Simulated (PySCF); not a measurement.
## C$_{4}$H$_{7}$NO: NMR shielding calculation

- system: C$_{4}$H$_{7}$NO (2-methyl-2-oxazoline), SMILES CC1=NCCO1
- method: GIAO PBE0/pcSseg-1 NMR shielding, non-relativistic, gas phase (PySCF 2.14.0)

The geometry comes from this level: PBE0-D3(BJ)/def2-SVP. Figures and captions count atoms from 1; the log counts them from 0 in places.

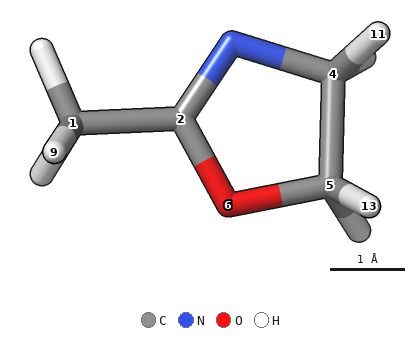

Fig. 1: The structure as given in the input (stick view, seen at a tilt; atoms are numbered from 1 in the order of the input).

The input
```
{"job": {"kind": "nmr", "xc": "PBE0", "basis": "pcSseg-1", "pop": false}, "charge": 0, "multiplicity": 1}
C      2.116772    -0.025306    -0.364147
C      0.661798    -0.111281    -0.088624
N      0.021385    -1.138146     0.293842
C     -1.370145    -0.739155     0.422999
C     -1.386637     0.761466     0.058443
O     -0.026558     1.040909    -0.274858
H      2.581733    -1.002366    -0.194624
H      2.285444     0.294278    -1.403457
H      2.580969     0.728803     0.289018
H     -2.001344    -1.344926    -0.248564
H     -1.728747    -0.929672     1.448049
H     -2.018931     1.000007    -0.810388
H     -1.685130     1.413268     0.894513
```

The first line tells a small driver script what to run in PySCF; the rest is the geometry in Å.

Launch command:
```bash
OMP_NUM_THREADS=1 python <driver script> task.json out
```

Output
```
coarse grid: 10832 points
cycle   1  E = -286.1316714269  dE =  8.853e-01  |g| = 5.737e-01  |ddm| = 3.156e+00
cycle   2  E = -286.0825180587  dE =  4.915e-02  |g| = 7.846e-01  |ddm| = 8.964e-01
cycle   3  E = -286.1955588186  dE = -1.130e-01  |g| = 8.434e-02  |ddm| = 5.049e-01
cycle   4  E = -286.1966518705  dE = -1.093e-03  |g| = 4.817e-02  |ddm| = 8.405e-02
cycle   5  E = -286.1971023569  dE = -4.505e-04  |g| = 1.570e-02  |ddm| = 4.090e-02
cycle   6  E = -286.1971495809  dE = -4.722e-05  |g| = 3.631e-03  |ddm| = 1.287e-02
cycle   7  E = -286.1971523426  dE = -2.762e-06  |g| = 4.719e-04  |ddm| = 2.604e-03
final grid: 104640 points
cycle   8  E = -286.2422575451  dE = -1.703e-05  |g| = 1.168e-02  |ddm| = 2.280e-02
cycle   9  E = -286.2422154671  dE =  4.208e-05  |g| = 1.916e-02  |ddm| = 1.815e-02
cycle  10  E = -286.2422822438  dE = -6.678e-05  |g| = 2.527e-03  |ddm| = 1.240e-02
cycle  11  E = -286.2422836706  dE = -1.427e-06  |g| = 4.057e-04  |ddm| = 1.947e-03
cycle  12  E = -286.2422836999  dE = -2.926e-08  |g| = 1.148e-04  |ddm| = 3.261e-04
cycle  13  E = -286.2422837027  dE = -2.766e-09  |g| = 2.290e-05  |ddm| = 9.578e-05
cycle  14  E = -286.2422837028  dE = -1.029e-10  |g| = 6.937e-06  |ddm| = 2.113e-05
```

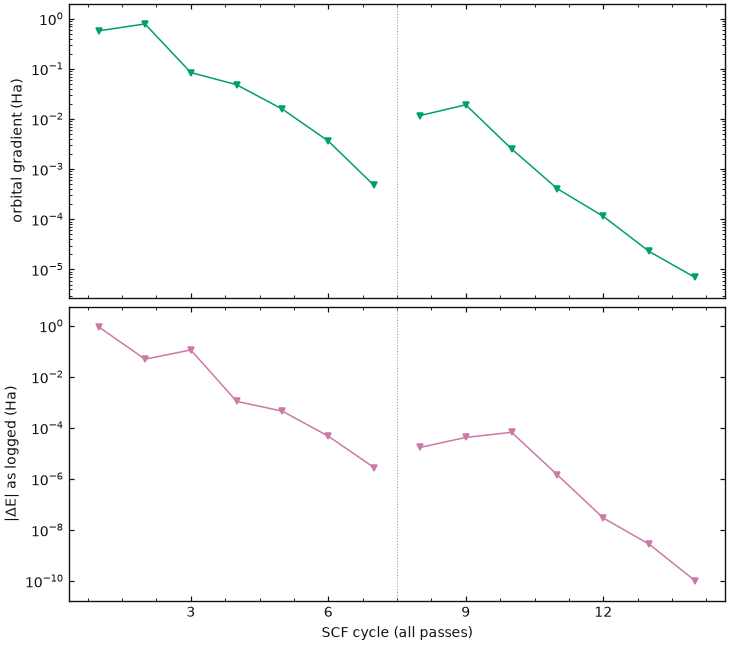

Fig. 2: Convergence of the self-consistent field: orbital gradient and size of the energy change against the SCF cycle. The dotted line marks the change from a coarse to the final integration grid. The first 7 cycles use a coarse grid, the final grid takes over at cycle 8, and the field converges after 14 cycles in all.

```
converged SCF energy = -286.2422837028

GIAO shielding tensors (ppm)
atom      isotropic    diamagn.    paramagn.     s11        s22        s33       span
  0 C      168.973     245.643     -76.670    157.811    159.126    189.981     32.169
  1 C       14.870     257.059    -242.189    -81.024     62.303     63.332    144.356
  2 N       14.647     330.075    -315.427   -165.806     14.280    195.468    361.274
  3 C      126.974     249.150    -122.176     87.969    125.929    167.023     79.054
  4 C      116.100     247.039    -130.939     79.420    101.223    167.657     88.237
  5 O      152.379     401.288    -248.909     34.014    142.815    280.308    246.293
  6 H       29.277      27.622       1.655     24.752     28.102     34.977     10.225
  7 H       29.488      27.678       1.810     25.623     27.618     35.223      9.600
  8 H       29.483      27.678       1.805     25.630     27.587     35.231      9.601
  9 H       27.491      29.671      -2.180     23.766     25.902     32.806      9.040
 10 H       27.482      29.636      -2.154     23.841     25.904     32.701      8.860
 11 H       27.257      29.484      -2.227     23.434     25.886     32.451      9.017
 12 H       27.302      29.548      -2.247     23.299     25.948     32.658      9.359
```

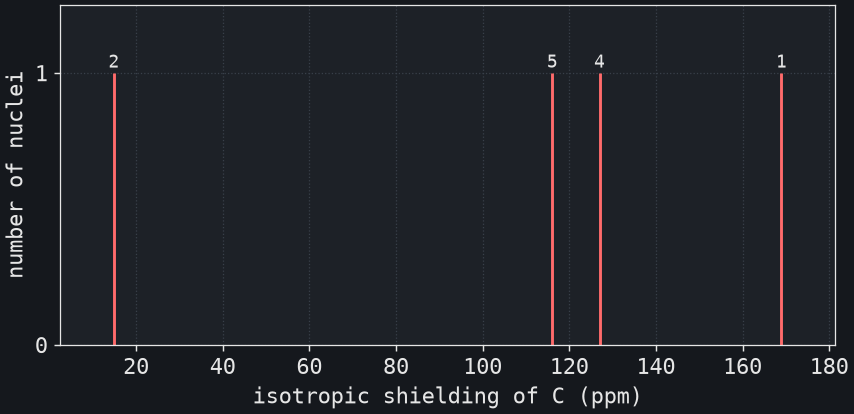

Fig. 3: Isotropic shieldings of the carbon nuclei in this fixed geometry, labelled by atom number; shielding grows to the right, so chemical shift grows to the left. The least shielded is C2 (14.9 ppm), the most shielded C1 (169.0 ppm).

Results in brief

```json
{"quantity": "outcome", "value": "converged"}
{"quantity": "total energy", "value": "−286.242284 hartree"}
{"quantity": "HOMO", "value": "−7.02 eV"}
{"quantity": "LUMO", "value": "0.77 eV"}
{"quantity": "dipole moment", "value": "1.42 D"}
{"quantity": "isotropic shielding, C", "value": "14.9 to 169.0 ppm"}
{"quantity": "isotropic shielding, N", "value": "14.6 ppm"}
{"quantity": "isotropic shielding, O", "value": "152.4 ppm"}
{"quantity": "isotropic shielding, H", "value": "27.3 to 29.5 ppm"}
{"quantity": "hardware", "value": "1 CPU thread, shared host"}
{"quantity": "wall time", "value": "10 s"}
{"quantity": "peak memory", "value": "0.71 GiB"}
```

Hardware: one thread of Arm Neoverse V1. The machine was shared with other jobs.
